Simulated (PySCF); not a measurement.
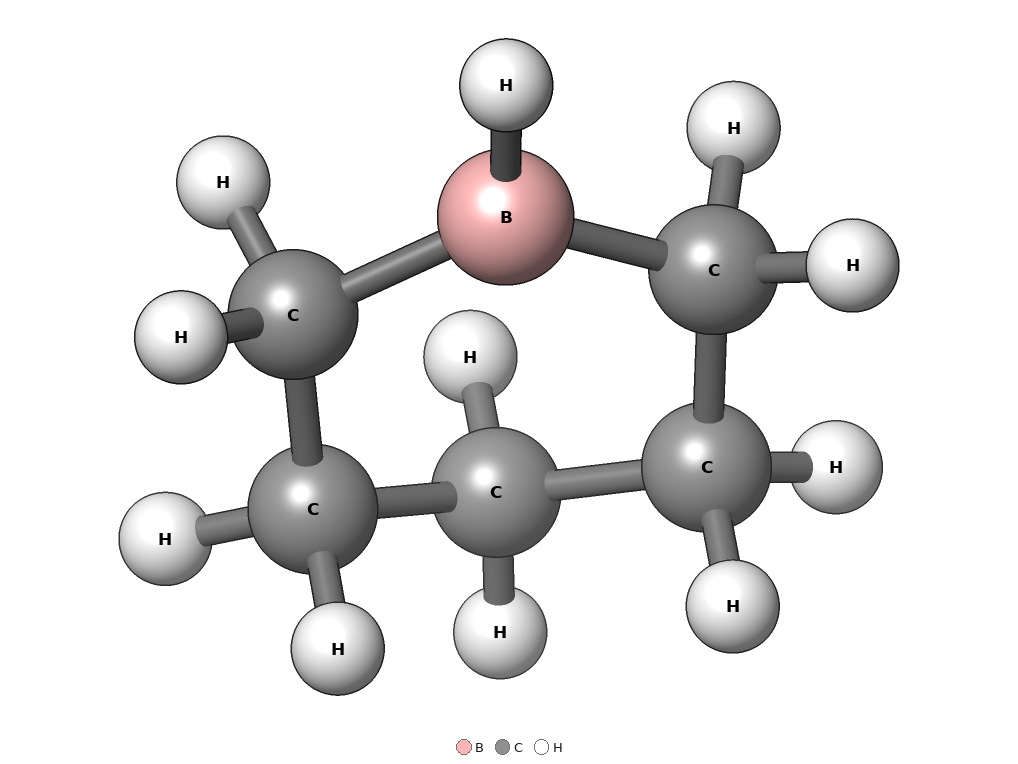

A ball-and-stick model of a molecule.

The geometry was computed by an optimisation with PBE0-D3(BJ)/def2-SVP. No frequency run is at hand to confirm it as a minimum.

Identify the structure.

It has 17 atoms: 5 carbon, 11 hydrogen and 1 boron (C5H11B). As SMILES it reads `B1CCCCC1`. Independent rings (smallest set): 1 of 6 members. Among its groups: B–H bond. This geometry has Cs symmetry. Coordination: 1 B trigonal planar; 5 C tetrahedral.

The parts below concern this one geometry. Atoms keep their numbers from picture to picture.

**Shape**

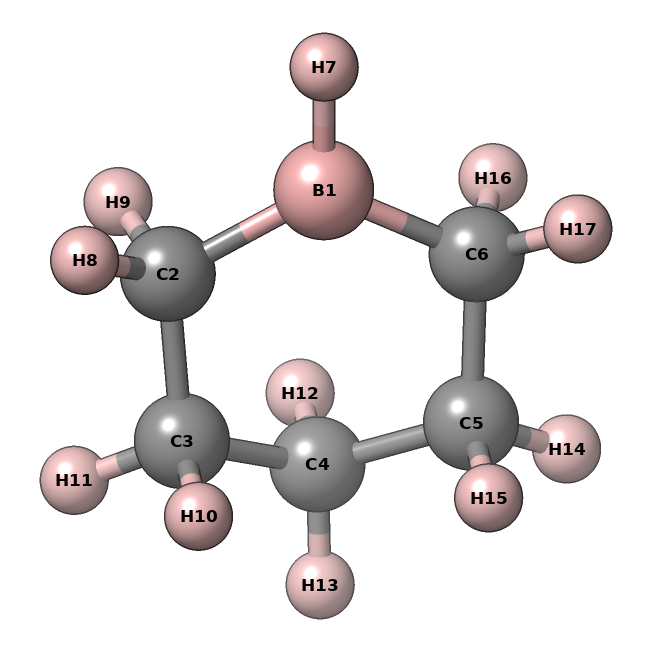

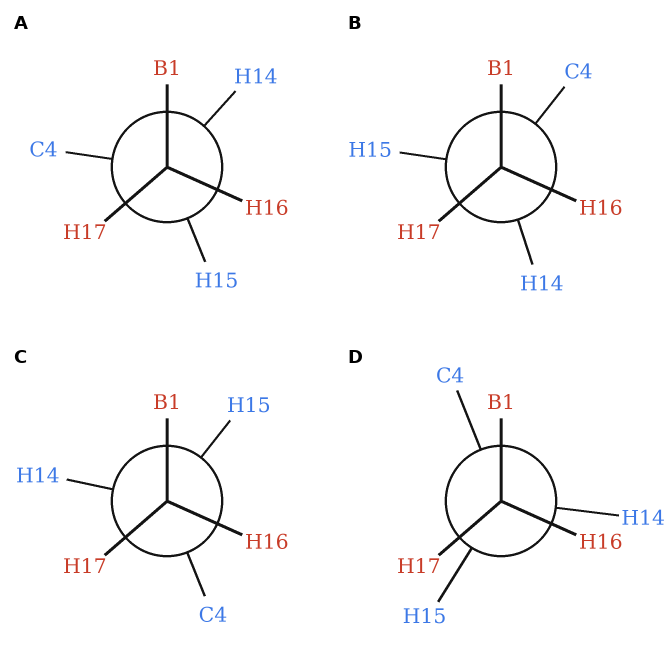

Distant atoms are faded towards the background colour. Bonds that would overlap in a projection are set slightly apart. No frequency run is at hand to confirm it as a minimum.

Which Newman projection shows the view along C6–C5, with C6 in front?

Answer. B. The torsion angle B1–C6–C5–C4 is 38°, synclinal (gauche).

**Levels of theory compared**

No frequency run is at hand to confirm it as a minimum. Program: PySCF 2.14.0.

Compare HOMO energy (eV), HOMO–LUMO gap (eV) at these levels: B3LYP/def2-SVPD; B3LYP/def2-SVPD in chloroform (IEF-PCM); B3LYP/def2-SVPD in dimethylsulfoxide (IEF-PCM); BHandHLYP/aug-pcX-1 (pcseg-1 on H); PBE0/pcSseg-1 in chloroform (IEF-PCM); PBE0/pcSseg-1 in dimethylsulfoxide (IEF-PCM).

```json
{"level": "B3LYP/def2-SVPD", "HOMO energy (eV)": "−7.71", "HOMO–LUMO gap (eV)": "6.81"}
{"level": "B3LYP/def2-SVPD in chloroform (IEF-PCM)", "HOMO energy (eV)": "−7.59", "HOMO–LUMO gap (eV)": "6.80"}
{"level": "B3LYP/def2-SVPD in dimethylsulfoxide (IEF-PCM)", "HOMO energy (eV)": "−7.56", "HOMO–LUMO gap (eV)": "6.79"}
{"level": "BHandHLYP/aug-pcX-1 (pcseg-1 on H)", "HOMO energy (eV)": "−9.18", "HOMO–LUMO gap (eV)": "9.38"}
{"level": "PBE0/pcSseg-1 in chloroform (IEF-PCM)", "HOMO energy (eV)": "−7.80", "HOMO–LUMO gap (eV)": "7.25"}
{"level": "PBE0/pcSseg-1 in dimethylsulfoxide (IEF-PCM)", "HOMO energy (eV)": "−7.78", "HOMO–LUMO gap (eV)": "7.24"}
```

**Ring current**

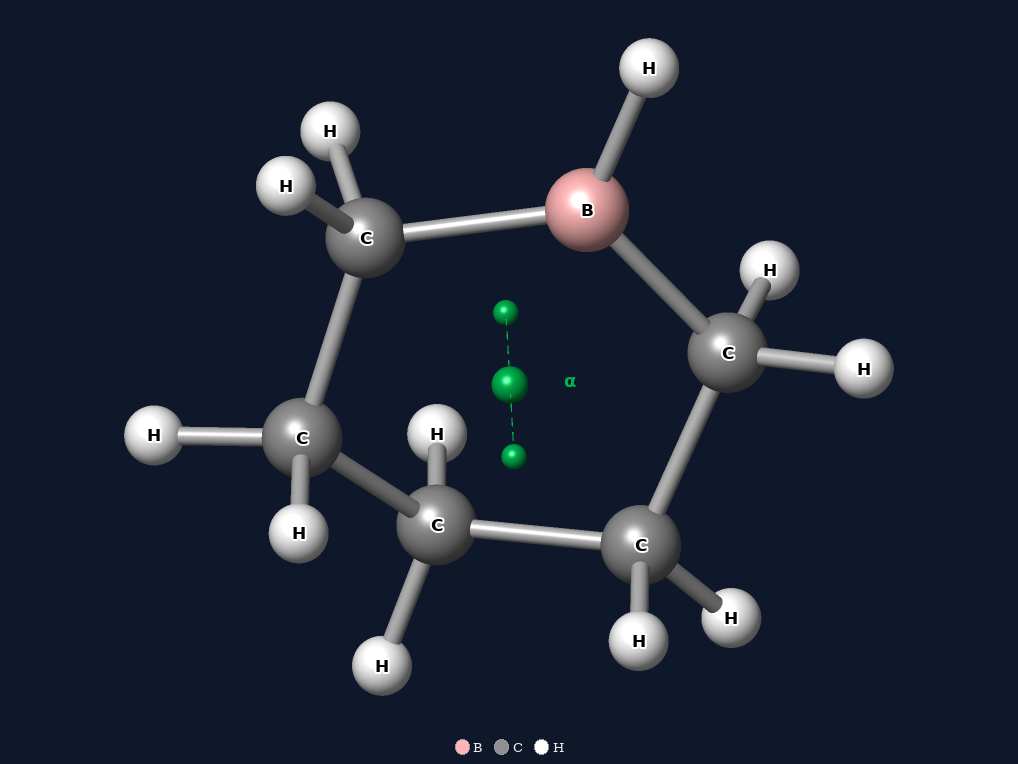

The small points mark where nucleus-independent chemical shifts (NICS) were computed: at the centre of each lettered ring and 1 Å above and below it. No frequency run is at hand to confirm it as a minimum. Method: GIAO PBE0/pcSseg-1 NMR shielding, non-relativistic, IEF-PCM dimethylsulfoxide (PySCF 2.14.0).

Give NICS(0), NICS(1) and the out-of-plane component NICS(1)zz for each ring (means of the two sides).

```tsv
ring	members	NICS(0)	NICS(1)	NICS(1)zz
α	C5B	2.3	−0.8	3.4
```

Values in ppm.

What do the values say about the ring currents?

Answer. Ring α: weak, as in a non-aromatic ring. NICS is one index among several.

**Polarisability**

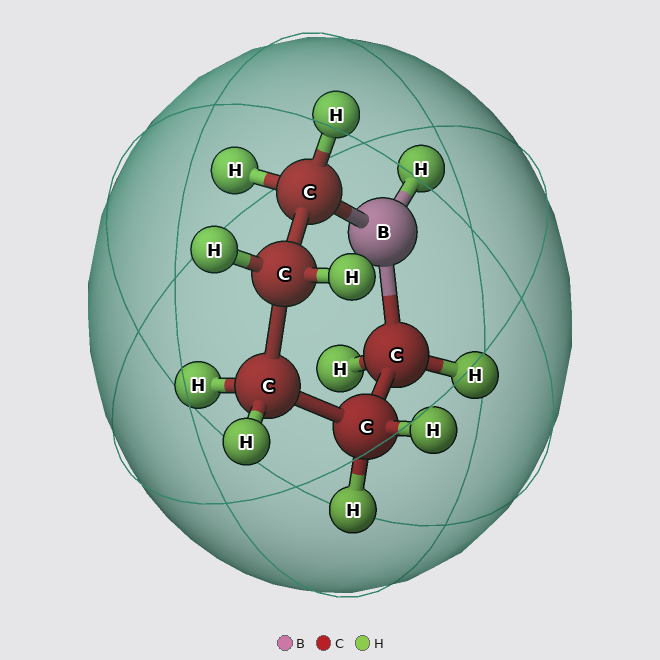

The ellipsoid shows the static dipole polarisability: its half-axes are proportional to the principal values. No frequency run is at hand to confirm it as a minimum. Method: B3LYP/def2-SVPD (PySCF 2.14.0).

How large and how anisotropic is the polarisability?

Answer. Principal values 62.2, 76.8, 77.0 bohr³; mean 72.0 bohr³ (10.67 Å³); anisotropy 14.7 bohr³, so the longest axis is 1.24 times the shortest.

Cost: 7 timed runs behind this (inputs of 17 atoms) took 14 to 32 s of wall time each (median 24 s), on one thread of Arm Neoverse V2. For example: PBE0/pcSseg-1 NMR shielding (2 runs), 14 to 16 s each; TDDFT B3LYP/def2-SVPD (3 runs), 24 to 32 s each; PBE0-D3(BJ)/def2-SVP geometry optimisation, 25 s. This isn't a like-for-like benchmark. The hosts were shared with other jobs.
